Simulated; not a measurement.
**TaTlO4: what a guessed cell relaxes into**

The task: take a trial cell of TaTlO4 to zero force and stress.

Method: DFT PBE, scalar-relativistic, plane waves, PAW.

2 further runs of the same task are left out: 1 that didn't finish, 1 set aside as unsound or not needed.

## 1. The starting structure

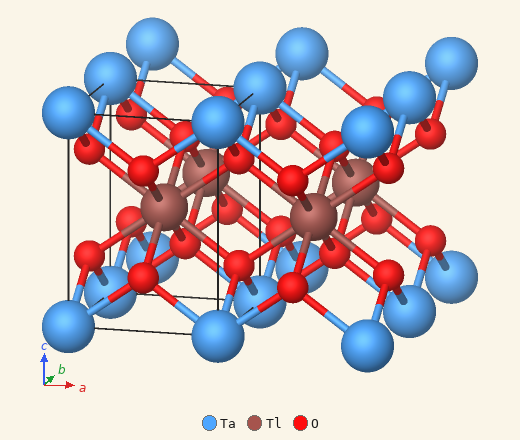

Start, viewed slightly off an axis; tantalum blue, thallium brown, oxygen red. 2×2×1 cells are drawn. Atoms on the faces are drawn again on the opposite ones.

Coordinates:

```
CELL_PARAMETERS angstrom
3.87264 0.00000 0.00000
0.00000 3.87264 0.00000
0.00000 0.00000 5.47674
ATOMIC_POSITIONS crystal
Ta 0.00000 0.00000 0.00000
Tl 0.50000 0.50000 0.50000
O 0.50000 0.00000 0.25000
O 0.00000 0.50000 0.75000
O 0.50000 0.00000 0.75000
O 0.00000 0.50000 0.25000
```

A structure generator made this guess: ordered mixture on the cation sites of fluorite (P4/mmm, No. 123). The dimensions are guesses.

## 2. A first look at the guess

Input file input.yaml:

```yaml
crystal:
  lattice:
    - [3.87264328, 0.0, 0.0]
    - [0.0, 3.87264328, 0.0]
    - [0.0, 0.0, 5.47674465]
  atoms:
    - { symbol: Ta, position: [0.0, 0.0, 0.0] }
    - { symbol: Tl, position: [0.5, 0.5, 0.5] }
    - { symbol: O, position: [0.5, 0.0, 0.25] }
    - { symbol: O, position: [0.0, 0.5, 0.75] }
    - { symbol: O, position: [0.5, 0.0, 0.75] }
    - { symbol: O, position: [0.0, 0.5, 0.25] }
basis:
  ecutwfc: 420
kpoints:
  mp_grid: { grid: [4, 4, 4] }
hamiltonian:
  xc: pbe
scf:
  occupations: { method: gaussian, width: 0.1 }
  lower_state_search: "off"
output:
  forces: true
  stress: true
  eigenvalues: true
```

On the command line:

```sh
$ dft run input.yaml --threads 1 --pin off --max-ram 2048MiB --backend cpu --events-out ev --progress --plain --runs-dir out
```

Output, cut to the lines that bear on the results:

```text
[...]
SCF converged after 8 iterations
Free energy (F): -23643.731870 eV
[...]
E sigma→0 (E₀):  -23643.730083 eV
Entropy (-TS):   -0.003574 eV (-0.596 meV/atom)
Fermi energy:    9.038007 eV
[...]
--- Forces (eV/Å), atoms counted from 1 ---
  atom   1  Ta    -0.00000000     0.00000000     0.00000000
  atom   2  Tl     0.00000000    -0.00000000    -0.00000000
  atom   3  O     -0.00000000     0.00000000    -2.66724097
  atom   4  O      0.00000000     0.00000000     2.66724097
  atom   5  O      0.00000000     0.00000000     2.66724097
  atom   6  O     -0.00000000     0.00000000    -2.66724097
[...]
--- Stress (GPa, compression-positive) ---
      -26.134692       0.000000      -0.000000
        0.000000     -26.134692       0.000000
       -0.000000       0.000000     -23.712958
  P = ⅓ Tr σ = -25.3274 GPa (-253.274 kbar)
--- Band table (eV; the first three rows and the last of 18) ---
[...]
```

Wall time 3.5 s (1 thread of Arm Neoverse V1, shared host); peak memory 0.35 GiB.

From the probe: pressure -25.3 GPa, largest force 2.67 eV/Å, gap on this mesh none (metal). A guess like this is first relaxed loosely on the coarse mesh.

## 3. Spin check on a coarse mesh

input.yaml, as its differences from that of step 2:

```diff
@@ -6,3 +6,3 @@
   atoms:
-    - { symbol: Ta, position: [0.0, 0.0, 0.0] }
+    - { symbol: Ta, position: [0.0, 0.0, 0.0], spin: 1.0 }
     - { symbol: Tl, position: [0.5, 0.5, 0.5] }
@@ -25 +25,4 @@
   eigenvalues: true
+  populations: true
+magnetization:
+  spin_polarized: true
```

On the command line:

```sh
$ dft run input.yaml --threads 1 --pin off --max-ram 2048MiB --backend cpu --events-out ev --progress --plain --runs-dir out
```

Output, cut to the lines that bear on the results:

```text
[...]
SCF converged after 16 iterations
Magnetization: 0.0000 μB (25.0000 up, 25.0000 down)
Absolute magnetization: 0.0000 μB (∫|ρ↑−ρ↓|, with the PAW one-centre terms)
Spin contamination: 0.0000 ħ² per cell (⟨S²⟩ above its minimum at these occupations)
[...]
       -0.000000       0.000000     -23.713066
  P = ⅓ Tr σ = -25.3275 GPa (-253.275 kbar)
--- Band table (eV; the first three rows and the last of 36) ---
[...]
--- Löwdin populations: 6 sites ---
  site symbol       q [e]    m [muB]
     0     Ta     11.1298    -0.0000
     1     Tl     12.0343    -0.0000
     2      O      6.6551     0.0000
     3      O      6.6551     0.0000
     4      O      6.6551     0.0000
     5      O      6.6551     0.0000
  spilling = 0.004309 (of n_electrons = 50.000000)
```

It took 10 s on 1 thread of Arm Neoverse V1, shared host; peak memory 0.37 GiB.

Per atom:

```tsv
atom	Löwdin electrons
Ta1	11.13
Tl2	12.03
O3	6.66
O4	6.66
O5	6.66
O6	6.66
```

The Löwdin counts miss 0.21 of the 50 electrons, which the atomic orbitals do not span, so they are no charges.

The same cell is solved with trial moments on Ta. The largest site moment that stays is 0.00 μB and the cell's total 0.00 μB. The workflow keeps spin only above 0.25 μB on a site, so the next run goes without spin.

(Continued in part 2 of 3.)
